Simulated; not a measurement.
# Scatterers in a linear Au-Cl chain

Which defect blocks the current most, and in which spin?

Calculated with an electronic-structure code; DFT PBE, plane waves, PAW; relaxation of a chain's period, in the first sound run; inputs show where later runs differ.

### Step 1. Starting point

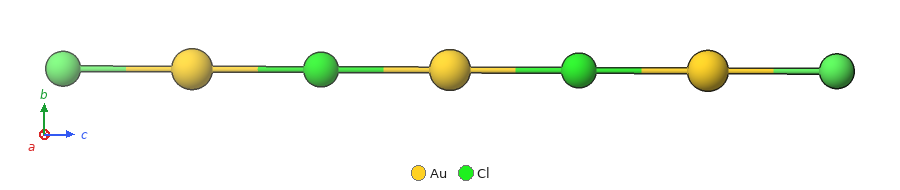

Start, viewed from the side, with the c axis across the page; gold yellow, chlorine green. 1×1×2 cells are drawn. Some periodic images of atoms are drawn too.

The cell holds 2 atoms: 1 Au and 1 Cl. Cell: a = 7.500 Å, b = 7.500 Å, c = 4.617 Å, α = 90.0°, β = 90.0°, γ = 90.0°. Vacuum lies along a and b. The structure's axis is c.

### Step 2. The relaxed wire

Band widths follow the bond lengths, so the chain is relaxed first. The atoms and the third cell vector are free; the box across stays fixed as vacuum. Moments are seeded so that a magnetic state can form if it lies lower. A Fermi-Dirac smearing is set since the result may be a metal. The pressure printed is a third of the stress's trace over the whole box, vacuum included; only the stress along the axis is relaxed.

The input, input.yaml:

```yaml
crystal:
  lattice:
    - [7.5, 0.0, 0.0]
    - [0.0, 7.5, 0.0]
    - [0.0, 0.0, 4.6172]
  atoms:
    - { symbol: Au, position: [0.5, 0.5, 0.0], spin: 0.5 }
    - { symbol: Cl, position: [0.5, 0.5, 0.5] }
magnetization:
  spin_polarized: true
kpoints:
  mp_grid: { grid: [1, 1, 18] }
scf:
  occupations: { method: fermi_dirac, width: 0.05 }
hamiltonian:
  xc: pbe
relax:
  cell: { fix: [a, b, alpha, beta, gamma] }
  max_steps: 60
```

Launch:

```bash
dft run input.yaml --threads 4 --pin off --max-ram 8192MiB --backend cpu --events-out ev --progress --plain --runs-dir out
```

Numbers of over 12 decimals in the logs are rounded to 6 here.

What it wrote:

```text
Engine: dft, aarch64-unknown-linux-gnu
Pseudopotentials: kind: paw
Pseudopotential: Au, paw, valence charge 19, recommended cutoff 420 eV (normal), Au.paw
Pseudopotential: Cl, paw, valence charge 7, recommended cutoff 420 eV (normal), Cl.paw
Functional definition: PBE
  parameter kappa = 0.804
  parameter beta = 0.066725
  exchange = pbe_x(kappa = kappa, mu = beta*pi^2/3)
  correlation = pbe_c(beta = beta)
Crystal: 2 atoms, lattice volume = 259.718 Å³
Basis set: ecut = 420 eV, 5111 PW (Γ), exchange–correlation on 108×108×64 points (8 copies of the dense FFT grid, shifted against one another)
Bands: 18, of which v1, the nominal top of the filled ones, is band 13 counted from 1 (12 counted from 0)
Symmetry: 16 space group operations
Space group: P4/mmm (ITA 123), of the structure as read, at distance tolerance 6.4e-5 Å
Magnetic group: BNS 123.339 (UNI 999), of the structure as read, at distance tolerance 6.4e-5 Å
k-points: 10 of 18
Non-local potential: Au, projectors of the file, l = 0: 3, l = 1: 2, l = 2: 2, l = 3: 1
Non-local potential: Cl, projectors of the file, l = 0: 2, l = 1: 2, l = 2: 2
PAW form: soft (Blöchl's): semilocal exchange-correlation on the pseudo side does not see the compensation charge
PAW one-centre angular grid: Au, 590 points (default); XC on 64 Gauss nodes
PAW one-centre angular grid: Cl, 110 points (default); XC on 64 Gauss nodes
Initial density: superposition of atomic densities (neutral atoms: chi_scale 0, normalization atom)
Starting moments: Σ|m| = 0.5 μB on 1 of 2 sites
Initial wavefunctions: pseudopotential atomic-orbital guess
Functional: x = pbe(κ = 0.804, μ = 0.219515), c = pbe(β = 0.066725)
SCF iter   1: F=—  HF=-14228.927492 eV  |F-HF|=—  |Δ(HF+E_count)|=         —  Δρ=1.54e-2 (↑1.54e-2 ↓8.48e-3)  dr2=1.33e0  dr2_m=1.30e-1  M=0.000 μB ∫|m|=0.055 μB  β_m=0.30  ethr=3.10e-3  ⟨swp⟩=6.2  Hψ=1907  notcnv=0
preconditioner: auto → Resta (q_TF=auto, 1.859 Å⁻¹)  ε∞=2.1  [insulator: Δε(μ)=1.033 eV  Ē_g=9.299 eV  σ=0.050 eV  W_gap=1.00  n_scr=30 (ndim 8)  ℏωp=9.8 eV  f_vac=0.720  D(μ)=0.00/eV (n_scr^D=0)  ε∞_Penn≈2.1  vacuum switching on, ρ_ref=6.3e-3 e/Å³]
spin=Collinear: Resta preconditioning applied to the charge; magnetization (m = ρ↑ − ρ↓) channel mixes plain (no charge-response kernel on spin).
SCF iter   2: F=—  HF=-14228.602149 eV  |F-HF|=—  |Δ(HF+E_count)|=   3.25e-1  Δρ=7.80e-3 (↑7.80e-3 ↓6.47e-3)  dr2=2.26e-1  dr2_m=6.75e-2  M=0.000 μB ∫|m|=0.038 μB  β_m=0.30  ethr=3.10e-3  ⟨swp⟩=2.0  Hψ=746  notcnv=0  defer=14
SCF iter   3: F=—  HF=-14228.540643 eV  |F-HF|=—  |Δ(HF+E_count)|=   6.15e-2  Δρ=4.98e-3 (↑3.97e-3 ↓4.98e-3)  dr2=3.44e-2  dr2_m=3.49e-2  M=0.000 μB ∫|m|=0.027 μB  β_m=0.30  ethr=8.69e-4  ⟨swp⟩=2.0  Hψ=630  notcnv=0  defer=14
SCF iter   4: F=—  HF=-14228.533431 eV  |F-HF|=—  |Δ(HF+E_count)|=   7.21e-3  Δρ=2.83e-3 (↑2.77e-3 ↓2.83e-3)  dr2=1.96e-3  dr2_m=1.79e-2  M=0.000 μB ∫|m|=0.020 μB  β_m=0.30  ethr=1.32e-4  ⟨swp⟩=2.0  Hψ=741  notcnv=0  defer=14
SCF iter   5: F=—  HF=-14228.535301 eV  |F-HF|=—  |Δ(HF+E_count)|=   1.87e-3  Δρ=2.04e-3 (↑2.04e-3 ↓1.92e-3)  dr2=2.62e-4  dr2_m=9.23e-3  M=0.000 μB ∫|m|=0.015 μB  β_m=0.30  ethr=7.53e-6  ⟨swp⟩=2.1  Hψ=556  notcnv=0  defer=14
SCF iter   6: F=—  HF=-14228.536394 eV  |F-HF|=—  |Δ(HF+E_count)|=   1.09e-3  Δρ=1.42e-3 (↑1.42e-3 ↓1.42e-3)  dr2=4.90e-5  dr2_m=4.76e-3  M=0.000 μB ∫|m|=0.012 μB  β_m=0.30  ethr=1.01e-6  ⟨swp⟩=2.1  Hψ=518  notcnv=0  defer=14
SCF iter   7: F=—  HF=-14228.536844 eV  |F-HF|=—  |Δ(HF+E_count)|=   4.49e-4  Δρ=1.03e-3 (↑1.01e-3 ↓1.03e-3)  dr2=2.85e-6  dr2_m=2.46e-3  M=0.000 μB ∫|m|=0.009 μB  β_m=0.30  ethr=1.88e-7  ⟨swp⟩=2.0  Hψ=514  notcnv=0  defer=14
Mixer restart at iter 7: flushing history
spin-set hold released at iteration 7 (site moments contracting): the magnetisation degrees of freedom join the quasi-Newton model from the next iteration; the mixer history was flushed
SCF iter   8: F=—  HF=-14228.537139 eV  |F-HF|=—  |Δ(HF+E_count)|=   2.95e-4  Δρ=7.35e-4 (↑7.30e-4 ↓7.35e-4)  dr2=9.56e-7  dr2_m=1.28e-3  M=0.000 μB ∫|m|=0.007 μB  β_m=0.65  ethr=1.10e-8  ⟨swp⟩=2.9  Hψ=744  notcnv=0  defer=14
SCF iter   9: F=—  HF=-14228.537458 eV  |F-HF|=—  |Δ(HF+E_count)|=   3.20e-4  Δρ=2.21e-5 (↑1.26e-5 ↓2.21e-5)  dr2=7.03e-7  dr2_m=6.22e-7  M=-0.000 μB ∫|m|=0.001 μB  β_m=0.65  ethr=3.68e-9  ⟨swp⟩=3.0  Hψ=766  notcnv=0  defer=14
SCF iter  10: F=—  HF=-14228.537630 eV  |F-HF|=—  |Δ(HF+E_count)|=   1.72e-4  Δρ=1.19e-5 (↑1.19e-5 ↓5.84e-6)  dr2=2.73e-7  dr2_m=1.48e-7  M=-0.000 μB ∫|m|=0.000 μB  β_m=0.63  ethr=2.70e-9  ⟨swp⟩=2.0  Hψ=604  notcnv=0  defer=14
SCF iter  11: F=—  HF=-14228.537631 eV  |F-HF|=—  |Δ(HF+E_count)|=   1.08e-7  Δρ=5.07e-6 (↑4.96e-6 ↓5.07e-6)  dr2=1.03e-8  dr2_m=5.58e-8  M=-0.000 μB ∫|m|=0.000 μB  β_m=0.82  ethr=3.85e-10  ⟨swp⟩=2.0  Hψ=1280  notcnv=0
SCF iter  12: F=—  HF=-14228.537631 eV  |F-HF|=—  |Δ(HF+E_count)|=   1.05e-7  Δρ=1.14e-6 (↑5.28e-7 ↓1.14e-6)  dr2=1.12e-9  dr2_m=1.35e-9  M=-0.000 μB ∫|m|=0.000 μB  β_m=0.77  ethr=3.97e-11  ⟨swp⟩=4.0  Hψ=1086  notcnv=0
SCF iter  13: F=—  HF=-14228.537631 eV  |F-HF|=—  |Δ(HF+E_count)|=   2.33e-9  Δρ=3.12e-7 (↑2.18e-7 ↓3.12e-7)  dr2=2.19e-10  dr2_m=3.94e-11  M=0.000 μB ∫|m|=0.000 μB  β_m=0.88  ethr=4.29e-12  ⟨swp⟩=3.0  Hψ=886  notcnv=0
SCF iter  14: F=-14228.537631 eV  HF=-14228.537631 eV  |F-HF|=2.36e-11  |Δ(HF+E_count)|=  1.11e-10  Δρ=6.73e-8 (↑4.65e-8 ↓6.73e-8)  dr2=3.95e-11  dr2_m=7.64e-13  M=0.000 μB ∫|m|=0.000 μB  ethr=1.00e-12  ⟨swp⟩=2.7  Hψ=712  notcnv=0
WARN: the starting moments were not kept: the SCF closed with an absolute magnetisation of 6.2e-7 μB, where they sum to 0.5 μB in size (1 site). That is at most 0.1 of that sum. Measured as dr2_m measures the in/out step, that magnetisation stands 8.3e-14 eV from none, at or under the dr2_threshold of 1.0e-7 eV: it is no larger than a step whose dr2_m would equal this threshold. The system may hold no moment; this SC [...]
SCF 1 converged in 14 iterations: F = -14228.537631 eV  dr2 = 3.95e-11
  greatest PAW one-centre occupation: 1.000 electrons in one spin orbital (limit 2), on the Au atom at site 0 (counted from 0), in its partial waves of l = 0
relax step   1: F+E_penalty+E_count = -14228.53763064 eV  Δ(F+E_penalty+E_count) = +0.000e0 eV  max|allowed force component| = 1.341e-29 eV/Å  Δτ_max = 0.0000 Å  P = -0.096 GPa  Ω = 259.718 Å³  fix = [a, b, alpha, beta, gamma]  reactions: a -0.011, b -0.011 GPa  (14 SCF iters, dr2 threshold 1.00e-7 eV, accepted)
Crystal: 2 atoms, lattice volume = 259.087 Å³
Initial density: handed on by an earlier stage of this run
[...]
Crystal: 2 atoms, lattice volume = 258.643 Å³
iter 1 solved again at ethr=1.15e-7 eV; its pass at ethr=3.10e-3 eV (dr2=2.99e-5 eV) is discarded
SCF iter   1: F=—  HF=-14228.538567 eV  |F-HF|=—  |Δ(HF+E_count)|=         —  Δρ=4.77e-5 (↑4.77e-5 ↓3.71e-5)  dr2=1.14e-5  dr2_m=2.81e-7  M=0.000 μB ∫|m|=0.000 μB  β_m=0.30  ethr=1.15e-7  ⟨swp⟩=3.1  Hψ=2136  notcnv=0
preconditioner: auto → Resta (q_TF=auto, 1.860 Å⁻¹)  ε∞=2.0  [insulator: Δε(μ)=1.253 eV  Ē_g=9.580 eV  σ=0.050 eV  W_gap=1.00  n_scr=30 (ndim 8)  ℏωp=9.8 eV  f_vac=0.725  D(μ)=0.00/eV (n_scr^D=0)  ε∞_Penn≈2.0  vacuum switching on, ρ_ref=6.7e-3 e/Å³]
spin=Collinear: Resta preconditioning applied to the charge; magnetization (m = ρ↑ − ρ↓) channel mixes plain (no charge-response kernel on spin).
SCF iter   2: F=—  HF=-14228.538565 eV  |F-HF|=—  |Δ(HF+E_count)|=   1.99e-6  Δρ=2.83e-5 (↑2.83e-5 ↓2.22e-5)  dr2=3.03e-6  dr2_m=1.46e-7  M=0.000 μB ∫|m|=0.000 μB  β_m=0.45  ethr=4.37e-8  ⟨swp⟩=1.8  Hψ=451  notcnv=0
SCF iter   3: F=—  HF=-14228.538565 eV  |F-HF|=—  |Δ(HF+E_count)|=   4.29e-7  Δρ=8.96e-6 (↑8.96e-6 ↓7.21e-6)  dr2=2.79e-7  dr2_m=2.49e-8  M=0.000 μB ∫|m|=0.000 μB  β_m=0.57  ethr=1.17e-8  ⟨swp⟩=1.6  Hψ=464  notcnv=0
iter 4 did not close the SCF: its close was put off for a magnetic moment that had not settled (scf_convergence_deferred on its scf_iter line)
SCF iter   4: F=-14228.538565 eV  HF=-14228.538565 eV  |F-HF|=4.03e-9  |Δ(HF+E_count)|=   4.88e-8  Δρ=9.58e-7 (↑7.78e-7 ↓9.58e-7)  dr2=3.43e-9  dr2_m=4.83e-10  M=0.000 μB ∫|m|=0.000 μB  β_m=0.77  ethr=1.16e-10  ⟨swp⟩=2.7  Hψ=1340  notcnv=0
SCF iter   5: F=-14228.538565 eV  HF=-14228.538565 eV  |F-HF|=1.24e-10  |Δ(HF+E_count)|=   3.53e-9  Δρ=1.78e-7 (↑9.59e-8 ↓1.78e-7)  dr2=1.21e-10  dr2_m=1.98e-11  M=0.000 μB ∫|m|=0.000 μB  ethr=1.32e-11  ⟨swp⟩=1.9  Hψ=1111  notcnv=0
the starting moments were not kept: the SCF closed with an absolute magnetisation of 3.3e-6 μB, where they sum to 0.5 μB in size (1 site). That is at most 0.1 of that sum. Measured as dr2_m measures the in/out step, that magnetisation stands 2.5e-12 eV from none, at or under the dr2_threshold of 3.0e-8 eV: it is no larger than a step whose dr2_m would equal this threshold.
SCF 3 converged in 5 iterations: F = -14228.538565 eV  dr2 = 1.21e-10
relax step   3: F+E_penalty+E_count = -14228.53856498 eV  Δ(F+E_penalty+E_count) = -1.672e-4 eV  max|allowed force component| = 1.128e-28 eV/Å  Δτ_max = 0.0000 Å  P = -0.006 GPa  Ω = 258.643 Å³  energy of the carried Pulay correction = +4.473e-5 eV  fix = [a, b, alpha, beta, gamma]  reactions: a -0.011, b -0.011 GPa  (5 SCF iters, dr2 threshold 3.02e-8 eV, accepted)
Initial wavefunctions: pseudopotential atomic-orbital guess (no wavefunctions were taken with the density)
iter 1 solved again at ethr=2.27e-7 eV; its pass at ethr=3.10e-3 eV (dr2=5.89e-5 eV) is discarded
SCF iter   1: F=—  HF=-14228.538642 eV  |F-HF|=—  |Δ(HF+E_count)|=         —  Δρ=2.45e-6 (↑2.45e-6 ↓2.41e-6)  dr2=1.02e-8  dr2_m=2.05e-11  M=0.000 μB ∫|m|=0.000 μB  β_m=0.30  ethr=2.27e-7  ⟨swp⟩=3.5  Hψ=2984  notcnv=0
eigensolver tolerance schedule: the retry pair's looser diagonalisation over-reported the residual by 5767.78 of it (diagonalisation noise at 0.73 of the residual, at the tolerance the schedule requests for it); recorded, not acted on — ethr = c·dr2/N_el stays at c = 1.0e-1
preconditioner: auto → Resta (q_TF=auto, 1.860 Å⁻¹)  ε∞=2.0  [insulator: Δε(μ)=1.254 eV  Ē_g=9.581 eV  σ=0.050 eV  W_gap=1.00  n_scr=30 (ndim 8)  ℏωp=9.8 eV  f_vac=0.725  D(μ)=0.00/eV (n_scr^D=0)  ε∞_Penn≈2.0  vacuum switching on, ρ_ref=6.7e-3 e/Å³]
spin=Collinear: Resta preconditioning applied to the charge; magnetization (m = ρ↑ − ρ↓) channel mixes plain (no charge-response kernel on spin).
SCF iter   2: F=—  HF=-14228.538519 eV  |F-HF|=—  |Δ(HF+E_count)|=   1.23e-4  Δρ=1.69e-6 (↑1.69e-6 ↓1.65e-6)  dr2=4.24e-9  dr2_m=1.20e-11  M=0.000 μB ∫|m|=0.000 μB  β_m=0.53  ethr=3.93e-11  ⟨swp⟩=2.7  Hψ=688  notcnv=0
SCF iter   3: F=—  HF=-14228.538519 eV  |F-HF|=—  |Δ(HF+E_count)|=   3.89e-9  Δρ=3.34e-7 (↑3.33e-7 ↓3.34e-7)  dr2=2.08e-10  dr2_m=1.73e-12  M=0.000 μB ∫|m|=0.000 μB  β_m=0.54  ethr=1.63e-11  ⟨swp⟩=2.6  Hψ=584  notcnv=0
SCF iter   4: F=—  HF=-14228.538519 eV  |F-HF|=—  |Δ(HF+E_count)|=  2.76e-10  Δρ=8.57e-8 (↑7.86e-8 ↓8.57e-8)  dr2=2.43e-11  dr2_m=3.62e-13  M=0.000 μB ∫|m|=0.000 μB  β_m=0.72  ethr=1.00e-12  ⟨swp⟩=2.8  Hψ=696  notcnv=0
SCF iter   5: F=-14228.538519 eV  HF=-14228.538519 eV  |F-HF|=0.00e0  |Δ(HF+E_count)|=  1.09e-11  Δρ=1.50e-8 (↑1.33e-8 ↓1.50e-8)  dr2=7.25e-13  dr2_m=4.05e-14  M=0.000 μB ∫|m|=0.000 μB  ethr=1.00e-12  ⟨swp⟩=5.0  Hψ=1362  notcnv=0
the starting moments were not kept: the SCF closed with an absolute magnetisation of 1.4e-7 μB, where they sum to 0.5 μB in size (1 site). That is at most 0.1 of that sum. Measured as dr2_m measures the in/out step, that magnetisation stands 4.8e-15 eV from none, at or under the dr2_threshold of 2.0e-11 eV: it is no larger than a step whose dr2_m would equal this threshold.
SCF 4 converged in 5 iterations: F = -14228.538519 eV  dr2 = 7.25e-13
relax step   4: F+E_penalty+E_count = -14228.53851926 eV  Δ(F+E_penalty+E_count) = +4.572e-5 eV  max|allowed force component| = 7.494e-29 eV/Å  Δτ_max = 0.0000 Å  P = -0.006 GPa  Ω = 258.643 Å³  fix = [a, b, alpha, beta, gamma]  reactions: a -0.011, b -0.011 GPa  stress off target by 3.03e-3 GPa on what of the cell is left free  SCF on the basis re-selected at this cell (its energy is not comparable with the rows above)  (5 SCF iters)
basis re-selected at this cell: Δ(F+E_penalty+E_count) = +4.572e-5 eV, ΔP = +0.000 GPa vs the last step (what re-selecting the basis moved, of the pressure what is left beyond the Pulay correction that the steps carried, after the strain that the cell walked since its last selection, with what the two solves' SCF thresholds leave and, on support functions, any second-order correction that the steps lacked; it is no m [...]
SCF converged after 5 iterations
Magnetization: 0.0000 μB (13.0000 up, 13.0000 down)
Absolute magnetization: 0.0000 μB (∫|ρ↑−ρ↓|, with the PAW one-centre terms)
Spin contamination: 0.0000 ħ² per cell (⟨S²⟩ above its minimum at these occupations)
Per-site moments (μB) at R_I (Å): [(4.419209248315309e-8, 0.948359), (-4.416110606058788e-9, 0.948359)]
Free energy (F): -14228.538519 eV
Harris-Foulkes:  -14228.538519 eV  (|F-HF|=0.00e0)
Internal energy: -14228.538518 eV  (E = F + TS)
E sigma→0 (E₀):  -14228.538519 eV
Entropy (-TS):   -0.000001 eV (-0.001 meV/atom)
Fermi energy:    -3.193263 eV
--- Per-component energies (eV) ---
  E_band       = -702.030546
  E_kinetic    = 766.301419
  E_local      = -6322.008575  (includes V_loc(G=0)·N_el)
  E_nonlocal   = 104.921614
  E_hartree    = 2751.605245
  E_xc         = -332.228668
  E_vxc        = -393.133503  (∫ρ·V_xc dr)
  E_paw        = -10367.930769  (= ΣΔE_a)
  E_vpaw       = -361.323499  (= ΣTr[D̂ρ^β])
  E_aug_tail   = 0.001498  (compensation charges beyond the density's cutoff)
  E_ewald      = -829.200282
  E_smearing   = -0.000001  (= −TS)
  E_closure    = 0.000000  (closes the sum)
  Σ components = -14228.538519   (vs F -14228.538519, Δ=0.00e0)
--- Forces (eV/Å), atoms counted from 1 ---
  atom   1  Au     0.00000000    -0.00000000     0.00000000
  atom   2  Cl     0.00000000     0.00000000     0.00000000
  max |Σ_I F_I| component: 2.04e-28 eV/Å
--- Stress (GPa, compression-positive) ---
       -0.010795       0.000000       0.000000
        0.000000      -0.010795       0.000000
        0.000000       0.000000       0.003033
  P = ⅓ Tr σ = -0.0062 GPa (-0.062 kbar)
--- Relaxed structure (3 steps of the walk, 3 accepted, 1 SCFs on fresh bases) ---
  F+E_penalty+E_count = -14228.53851926 eV   max|allowed force component| = 7.494e-29 eV/Å   (the final SCF, on the basis selected at the relaxed cell)
  cell:  # Å, volume = 258.6434 Å³
    - [7.5, 0.0, 0.0]
    - [0.0, 7.5, 0.0]
    - [0.0, 0.0, 4.598106]
  atoms:
    - { symbol: Au, position: [0.5, 0.5, 0.0] }
    - { symbol: Cl, position: [0.5, 0.5, 0.5] }
```

It took 5.5 s on 4 threads of Arm Neoverse V1, shared host; peak memory 0.52 GiB.

Relaxation path:

| step | energy less that of the first step (eV) | largest force component (eV/Å) | pressure (GPa) | volume (Å³) |
| --- | --- | --- | --- | --- |
| 1 | 0.0000 | 0.0000 | -0.10 | 259.72 |
| 2 | -0.0008 | 0.0000 | -0.04 | 259.09 |
| 3 | -0.0009 | 0.0000 | -0.01 | 258.64 |
| 4* | -0.0009 | 0.0000 | -0.01 | 258.64 |

Relaxation steps marked * repeat the geometry before them on a plane-wave basis chosen anew for their cell, so energy and pressure can jump there.

The run keeps the 16 symmetry operations that it works with, so distortions that break them were not tested.

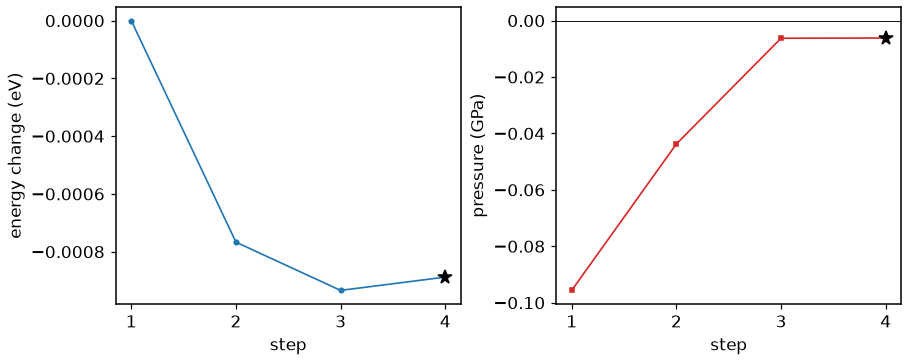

Energy and pressure along the relaxation. Stars mark steps on a basis chosen anew.

| cell as run | before | after | change |
| --- | --- | --- | --- |
| c (Å) | 4.617 | 4.598 | -0.4 % |

The relaxed structure:

```
Au Cl
1.0
     7.50000    0.00000    0.00000
     0.00000    7.50000    0.00000
     0.00000    0.00000    4.59811
Au Cl
1 1
Direct
  0.50000 0.50000 0.00000
  0.50000 0.50000 0.50000
```

Numbers from this step:

```
cell length along the wire : 4.598 Å
```

The cell's length comes to 4.598 Å with no moment.

[end of part 1 of 6]

[Logs are printed without paths, hosts, clocks, repeated set-up lines and the standing remarks that a program may print on its own settings, such as how far it seeks lower states.]

[Hosts, paths, dates, database ids (printed as entryN), source tags and the programs' standing remarks are cut or masked in the printed files.]
